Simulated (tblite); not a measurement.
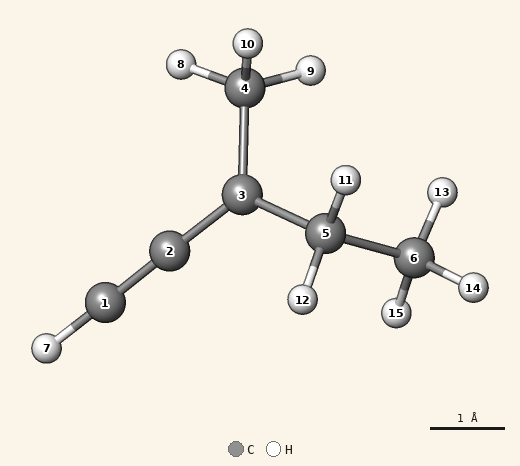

C6H9 (multiplicity 2), before the relaxation. A ball-and-stick model, seen at a tilt.

Computed with GFN2-xTB geometry optimisation, gas phase in tblite.

```xyz
15

C    -1.2049    2.5754    0.1067
C    -0.9172    1.4225    0.0403
C    -0.5740    0.1525   -0.0092
C    -1.2723   -0.8823    0.8116
C     0.5167   -0.3415   -0.9135
C     1.8386   -0.4948   -0.1921
H    -1.4801    3.6111    0.1549
H    -2.0704   -0.4545    1.4299
H    -0.5563   -1.3722    1.5021
H    -1.7166   -1.6603    0.1824
H     0.2255   -1.3026   -1.3641
H     0.6491    0.3516   -1.7581
H     1.7659   -1.2271    0.6294
H     2.6229   -0.8361   -0.8861
H     2.1687    0.4662    0.2437
```

**Where does the relaxation end?**

Over 24 geometry steps the energy falls by 3.52 kcal/mol. C3 moves most after the best rigid fit: 0.050 Å. Largest moves by element: C 0.050 Å, H 0.034 Å. Near-neighbour distances that change, for instance: C2–C3 1.316 → 1.365 Å, C1–C2 1.190 → 1.217 Å, C1–H7 1.073 → 1.048 Å, C5–C6 1.514 → 1.536 Å. Bond angles that change, for instance: H11–C5–H12 105.5° → 108.5°, C4–C3–C5 116.3° → 119.1°. Cost: 0.24 s on 1 thread of Intel(R) Xeon(R) Processor @ 2.70GHz, with other jobs on the host.

Final geometry:

```xyz
15

C    -1.2112    2.6067    0.1061
C    -0.9104    1.4293    0.0476
C    -0.5812    0.1066   -0.0284
C    -1.2776   -0.8965    0.8261
C     0.5162   -0.3476   -0.9359
C     1.8504   -0.4929   -0.1896
H    -1.4713    3.6209    0.1577
H    -2.0568   -0.4274    1.4222
H    -0.5720   -1.3869    1.5017
H    -1.7268   -1.6786    0.2089
H     0.2519   -1.3159   -1.3717
H     0.6456    0.3741   -1.7458
H     1.7622   -1.2190    0.6152
H     2.6281   -0.8270   -0.8728
H     2.1485    0.4622    0.2368
```

The end point in the same view:

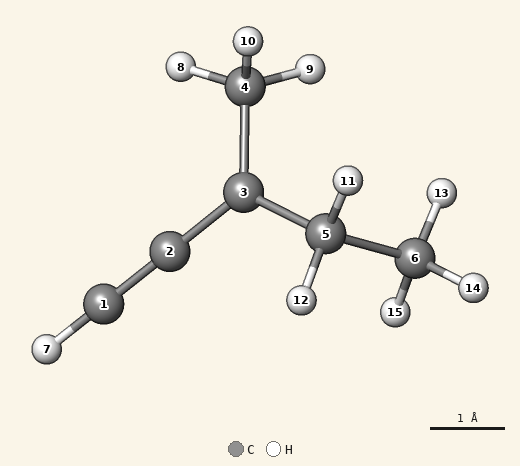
